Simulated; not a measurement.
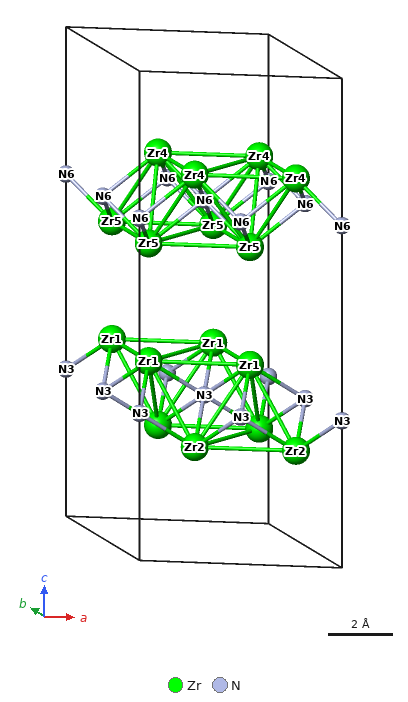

Figure 1. The structure (ball-and-stick view of the 2 × 2 repeat of the cell, with the vacuum cut short, seen slightly off an axis; atoms are numbered from 1 in the order of the input). Near neighbours in the crystal (not all of them lie inside the picture): Zr has 3 N at 2.24 Å and 9 Zr at 3.11 to 3.22 Å; N has 6 Zr at 2.24 Å.

# What a change does: single-point calculation on Zr2N

System: Zr2N (slab, 6 atoms in the cell).
Method of the first run: DFT PBE+D3(BJ), scalar-relativistic, plane waves, PAW, PAW set soft_1, no spin polarisation.

Text and figures count atoms from 1; the logs count them from 0 in places.

The input, the first run:
```yaml
crystal:
  lattice:
    - [3.2174032579, 0.0, 0.0]
    - [-1.6087016289, 2.7863529556, 0.0]
    - [0.0, 0.0, 22.4910057656]
  atoms:
    - { symbol: Zr, position: [0.3333333333, 0.6666666667, 0.3110355738] }
    - { symbol: Zr, position: [0.6666666667, 0.3333333333, 0.2000799807] }
    - { symbol: "N", position: [0.0, 0.0, 0.2555577772] }
    - { symbol: Zr, position: [0.6666666667, 0.3333333333, 0.590947595] }
    - { symbol: Zr, position: [0.3333333333, 0.6666666667, 0.4799920019] }
    - { symbol: "N", position: [1.0, 1.0, 0.5354697984] }
basis:
  ecutwfc: 420
kpoints:
  mp_grid: { grid: [12, 12, 1] }
hamiltonian:
  xc: pbe
  pseudopotentials: { kind: paw, paw: { folder: soft_1 } }
  dispersion: d3bj
scf:
  occupations: { method: gaussian, width: 0.1 }
output:
  forces: true
  eigenvalues: true
efield:
  axis: 3
  dipole_correction: true
  ramp_width: 0.04
```

Launched with:
```bash
dft run input.yaml --threads 1 --pin off --max-ram 3072MiB --backend cpu --events-out ev --progress --plain --runs-dir out
```

Hardware: 1 thread of Arm Neoverse V2, 24 GiB of memory available, shared host.

Output, shortened to warnings, some set-up lines, iterations and results (the first run):
```
WARN: efield: at this solve's end the planar-averaged density reaches 1.25e-5 e/Å³ inside the ramp window [0.8311, 0.9600] (bound 1e-5 e/Å³); the window's nearer edge stands 5.40 Å from this solve's nearest atom along the axis. Its work functions, free energy, forces, stress, dipole, levels and responses can be off, and this figure does not tell by how much. A short vacuum, a low `basis.ecutwfc` …
Basis set: ecut = 420 eV, 3987 PW (Γ), exchange–correlation on 48×48×320 points (8 copies of the dense FFT grid, shifted against one another)
Symmetry: 6 space group operations
k-points: 19 of 144 (time reversal used)
Initial density: superposition of atomic densities (neutral atoms: chi_scale 0, normalization atom)
[...]
SCF iter   1: F=—  HF=-17516.418142 eV  |F-HF|=—  |Δ(HF+E_count)|=         —  Δρ=8.39e-2  dr2=3.98e1  ethr=3.10e-3  p=-0.000 e·Å  D=-1.97e-6 V/Å  ΔV_dip=0.00 eV  …
SCF iter   2: F=—  HF=-17509.581247 eV  |F-HF|=—  |Δ(HF+E_count)|=    6.84e0  Δρ=3.15e-2  dr2=2.35e0  ethr=3.10e-3  p=0.001 e·Å  D=5.18e-4 V/Å  ΔV_dip=-0.01 eV  …
SCF iter   3: F=—  HF=-17509.494982 eV  |F-HF|=—  |Δ(HF+E_count)|=   8.63e-2  Δρ=1.33e-2  dr2=4.88e-1  ethr=3.10e-3  p=-0.000 e·Å  D=-2.33e-4 V/Å  ΔV_dip=0.01 eV  …
SCF iter   4: F=—  HF=-17509.371513 eV  |F-HF|=—  |Δ(HF+E_count)|=   1.23e-1  Δρ=5.17e-3  dr2=9.11e-2  ethr=8.41e-4  p=-0.000 e·Å  D=-1.81e-4 V/Å  ΔV_dip=0.00 eV  …
SCF iter   5: F=—  HF=-17509.362352 eV  |F-HF|=—  |Δ(HF+E_count)|=   9.16e-3  Δρ=1.33e-3  dr2=1.58e-2  ethr=1.57e-4  p=-0.000 e·Å  D=-8.66e-5 V/Å  ΔV_dip=0.00 eV  …
SCF iter   6: F=—  HF=-17509.362348 eV  |F-HF|=—  |Δ(HF+E_count)|=   4.56e-6  Δρ=2.97e-4  dr2=6.18e-4  ethr=2.73e-5  p=0.000 e·Å  D=3.87e-6 V/Å  ΔV_dip=-0.00 eV  …
SCF iter   7: F=—  HF=-17509.362479 eV  |F-HF|=—  |Δ(HF+E_count)|=   1.32e-4  Δρ=1.07e-4  dr2=3.02e-5  ethr=1.06e-6  p=0.000 e·Å  D=1.29e-5 V/Å  ΔV_dip=-0.00 eV  …
SCF iter   8: F=—  HF=-17509.362366 eV  |F-HF|=—  |Δ(HF+E_count)|=   1.14e-4  Δρ=4.22e-5  dr2=1.13e-5  ethr=5.20e-8  p=0.000 e·Å  D=1.38e-5 V/Å  ΔV_dip=-0.00 eV  …
SCF iter   9: F=—  HF=-17509.362367 eV  |F-HF|=—  |Δ(HF+E_count)|=   1.11e-6  Δρ=1.99e-5  dr2=1.63e-6  ethr=1.95e-8  p=-0.000 e·Å  D=-5.96e-7 V/Å  ΔV_dip=0.00 eV  …
SCF iter  10: F=-17509.362367 eV  HF=-17509.362367 eV  |F-HF|=2.27e-8  |Δ(HF+E_count)|=   7.41e-8  Δρ=5.24e-6  dr2=8.31e-8  ethr=1.72e-10  p=0.000 e·Å  D=7.57e-7 V/Å  …
SCF 1 converged in 10 iterations: F = -17509.362367 eV  dr2 = 8.31e-8
SCF converged after 10 iterations
Free energy (F): -17509.362367 eV
Harris-Foulkes:  -17509.362367 eV  (|F-HF|=2.27e-8)
Internal energy: -17509.318338 eV  (E = F + TS)
E sigma→0 (E₀):  -17509.340352 eV
Entropy (-TS):   -0.044029 eV (-7.338 meV/atom)
Fermi energy:    5.242679 eV
Dipole field:    D = 0.000024 V/Å  (p = 0.000027 e·Å, saw-weighted, corrected)
Work function:   Φ+ = 4.4891 eV   Φ− = 4.4896 eV
Levels:          The Fermi level and band energies are counted from a zero that moves with the ramp; work functions are not
Vacuum region:   at the solve's end the planar-averaged density reaches 1.25e-5 e/Å³ inside the ramp window [0.8311, 0.9600] (bound 1e-5 e/Å³)
--- Per-component energies (eV) ---
  E_band       = -881.403589
  E_kinetic    = 1525.225096
  E_local      = -33101.330192  (includes V_loc(G=0)·N_el)
  E_nonlocal   = 367.583129
  E_hartree    = 15813.836091
  E_xc         = -738.822762
  E_vxc        = -883.561721  (∫ρ·V_xc dr)
  E_paw        = -12110.941611  (= ΣΔE_a)
  E_vpaw       = -416.966295  (= ΣTr[D̂ρ^β])
  E_aug_tail   = 0.001605  (compensation charges beyond the density's cutoff)
  E_efield     = 0.000000  (sawtooth field / dipole correction)
  E_vefield    = 0.000000  (∫n·V_field dr)
  E_ewald      = 10737.068063
  E_disp       = -1.937757  (pairwise vdW)
  E_smearing   = -0.044029  (= −TS)
  E_closure    = -0.000000  (closes the sum)
  Σ components = -17509.362367   (vs F -17509.362367, Δ=0.00e0)
--- Forces (eV/Å), atoms counted from 1 ---
  atom   1  Zr     0.00000000     0.00000000     1.16518326
  atom   2  Zr     0.00000000     0.00000000    -0.01093970
  atom   3  N      0.00000000    -0.00000000    -0.09995088
  atom   4  Zr     0.00000000     0.00000000     0.01098167
  atom   5  Zr     0.00000000     0.00000000    -1.16521088
  atom   6  N      0.00000000    -0.00000000     0.09991172
  max |Σ_I F_I| component: 2.48e-5 eV/Å
```

For the second run the input was changed thus:
```diff
-    - { symbol: Zr, position: [0.6666666667, 0.3333333333, 0.590947595] }
-    - { symbol: Zr, position: [0.3333333333, 0.6666666667, 0.4799920019] }
-    - { symbol: "N", position: [1.0, 1.0, 0.5354697984] }
+    - { symbol: Zr, position: [0.8333333333, 0.6666666667, 0.590947595] }
+    - { symbol: Zr, position: [0.5, 1.0, 0.4799920019] }
+    - { symbol: "N", position: [1.1666666667, 1.3333333333, 0.5354697984] }
```

Predict how the results change.

With the same functional and potentials, the second run lies 7.7 meV per atom lower. The largest force goes from 1.165 to 1.240 eV/Å. The SCF takes 11 iterations against 10. The irreducible k-points go from 19 to 43. On the same kind of shared host the second run took about 2.2 times as long.

Output, shortened to warnings, some set-up lines, iterations and results (the second run):
```
WARN: efield: at this solve's end the planar-averaged density reaches 1.22e-5 e/Å³ inside the ramp window [0.8311, 0.9600] (bound 1e-5 e/Å³); the window's nearer edge stands 5.40 Å from this solve's nearest atom along the axis. Its work functions, free energy, forces, stress, dipole, levels and responses can be off, and this figure does not tell by how much. A short vacuum, a low `basis.ecutwfc` …
Basis set: ecut = 420 eV, 3987 PW (Γ), exchange–correlation on 48×48×320 points (8 copies of the dense FFT grid, shifted against one another)
Symmetry: 2 space group operations
k-points: 43 of 144 (time reversal used)
Initial density: superposition of atomic densities (neutral atoms: chi_scale 0, normalization atom)
[...]
SCF iter   1: F=—  HF=-17516.449574 eV  |F-HF|=—  |Δ(HF+E_count)|=         —  Δρ=8.38e-2  dr2=4.00e1  ethr=3.10e-3  p=-0.000 e·Å  D=-1.97e-6 V/Å  ΔV_dip=0.00 eV  …
SCF iter   2: F=—  HF=-17509.524200 eV  |F-HF|=—  |Δ(HF+E_count)|=    6.93e0  Δρ=2.88e-2  dr2=1.76e0  ethr=3.10e-3  p=-0.000 e·Å  D=-4.20e-4 V/Å  ΔV_dip=0.01 eV  …
SCF iter   3: F=—  HF=-17509.509045 eV  |F-HF|=—  |Δ(HF+E_count)|=   1.52e-2  Δρ=1.21e-2  dr2=3.90e-1  ethr=3.03e-3  p=-0.001 e·Å  D=-7.65e-4 V/Å  ΔV_dip=0.02 eV  …
SCF iter   4: F=—  HF=-17509.417153 eV  |F-HF|=—  |Δ(HF+E_count)|=   9.19e-2  Δρ=4.86e-3  dr2=8.54e-2  ethr=6.72e-4  p=-0.001 e·Å  D=-5.64e-4 V/Å  ΔV_dip=0.01 eV  …
SCF iter   5: F=—  HF=-17509.408370 eV  |F-HF|=—  |Δ(HF+E_count)|=   8.78e-3  Δρ=1.25e-3  dr2=1.42e-2  ethr=1.47e-4  p=-0.000 e·Å  D=-3.56e-4 V/Å  ΔV_dip=0.01 eV  …
SCF iter   6: F=—  HF=-17509.408420 eV  |F-HF|=—  |Δ(HF+E_count)|=   5.05e-5  Δρ=2.85e-4  dr2=2.78e-4  ethr=2.45e-5  p=-0.000 e·Å  D=-1.74e-4 V/Å  ΔV_dip=0.00 eV  …
SCF iter   7: F=—  HF=-17509.408493 eV  |F-HF|=—  |Δ(HF+E_count)|=   7.34e-5  Δρ=1.27e-4  dr2=4.94e-5  ethr=4.79e-7  p=-0.000 e·Å  D=-1.72e-4 V/Å  ΔV_dip=0.00 eV  …
SCF iter   8: F=—  HF=-17509.408379 eV  |F-HF|=—  |Δ(HF+E_count)|=   1.14e-4  Δρ=5.21e-5  dr2=1.33e-5  ethr=8.51e-8  p=-0.000 e·Å  D=-1.64e-4 V/Å  ΔV_dip=0.00 eV  …
SCF iter   9: F=—  HF=-17509.408382 eV  |F-HF|=—  |Δ(HF+E_count)|=   2.47e-6  Δρ=2.60e-5  dr2=1.97e-6  ethr=2.29e-8  p=-0.000 e·Å  D=-1.80e-4 V/Å  ΔV_dip=0.00 eV  …
SCF iter  10: F=—  HF=-17509.408382 eV  |F-HF|=—  |Δ(HF+E_count)|=   1.14e-7  Δρ=6.16e-6  dr2=1.01e-7  ethr=3.40e-9  p=-0.000 e·Å  D=-1.78e-4 V/Å  ΔV_dip=0.00 eV  …
SCF iter  11: F=-17509.408382 eV  HF=-17509.408382 eV  |F-HF|=6.26e-9  |Δ(HF+E_count)|=   5.91e-8  Δρ=2.65e-6  dr2=1.35e-8  ethr=1.72e-10  p=-0.000 e·Å  D=-1.80e-4 V/Å  …
SCF 1 converged in 11 iterations: F = -17509.408382 eV  dr2 = 1.35e-8
SCF converged after 11 iterations
Free energy (F): -17509.408382 eV
Harris-Foulkes:  -17509.408382 eV  (|F-HF|=6.26e-9)
Internal energy: -17509.366087 eV  (E = F + TS)
E sigma→0 (E₀):  -17509.387234 eV
Entropy (-TS):   -0.042295 eV (-7.049 meV/atom)
Fermi energy:    5.217953 eV
Dipole field:    D = -0.000158 V/Å  (p = -0.000176 e·Å, saw-weighted, corrected)
Work function:   Φ+ = 4.4744 eV   Φ− = 4.4709 eV
Levels:          The Fermi level and band energies are counted from a zero that moves with the ramp; work functions are not
Vacuum region:   at the solve's end the planar-averaged density reaches 1.22e-5 e/Å³ inside the ramp window [0.8311, 0.9600] (bound 1e-5 e/Å³)
--- Per-component energies (eV) ---
  E_band       = -880.353961
  E_kinetic    = 1525.059806
  E_local      = -33100.952786  (includes V_loc(G=0)·N_el)
  E_nonlocal   = 367.395397
  E_hartree    = 15814.297975
  E_xc         = -738.809890
  E_vxc        = -883.538006  (∫ρ·V_xc dr)
  E_paw        = -12110.893277  (= ΣΔE_a)
  E_vpaw       = -416.906094  (= ΣTr[D̂ρ^β])
  E_aug_tail   = 0.001613  (compensation charges beyond the density's cutoff)
  E_efield     = 0.000000  (sawtooth field / dipole correction)
  E_vefield    = 0.000000  (∫n·V_field dr)
  E_ewald      = 10736.472073
  E_disp       = -1.936997  (pairwise vdW)
  E_smearing   = -0.042295  (= −TS)
  E_closure    = 0.000000  (closes the sum)
  Σ components = -17509.408382   (vs F -17509.408382, Δ=0.00e0)
--- Forces (eV/Å), atoms counted from 1 ---
  atom   1  Zr    -0.00000000    -0.04777524     1.23335011
  atom   2  Zr    -0.00000000    -0.02319327    -0.06052980
  atom   3  N      0.00000000     0.00894954    -0.00677543
  atom   4  Zr    -0.00000000    -0.01486694     0.02621570
  atom   5  Zr     0.00000000     0.04926714    -1.23890463
  atom   6  N      0.00000000     0.02763283     0.04664097
  max |Σ_I F_I| component: 1.41e-5 eV/Å
```

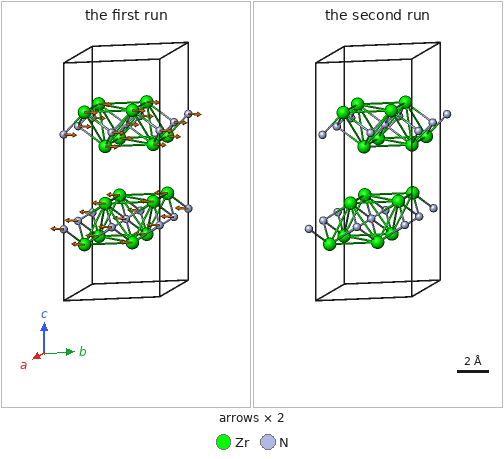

Figure 2. The two input geometries at one scale (ball-and-stick view of the 2 × 2 repeat of the cell, with the vacuum cut short, seen slightly off an axis). The orange arrows on the first give the shifts of the atoms relative to the cell, magnified 2 times. The largest moves, 0.46 Å, are those of Zr and N atoms. By element the largest moves are Zr 0.46 Å, N 0.46 Å. The lattice vectors keep their values.

The two runs side by side:

```tsv
quantity	the first run	the second run
outcome	converged	converged
free energy per atom (eV)	−2918.2271	−2918.2347
energy per atom, smearing taken to zero (eV)	−2918.2234	−2918.2312
gap on the mesh (eV)	0.00	0.00
work function (eV)	4.49	4.47
largest force (eV/Å)	1.165	1.240
SCF iterations	10	11
irreducible k-points	19	43
plane waves at Γ	3987	3987
wall time (shared host)	11 s	24 s
```

For both runs: Warnings: the density in the vacuum is higher than it should be, so vacuum levels may be off.
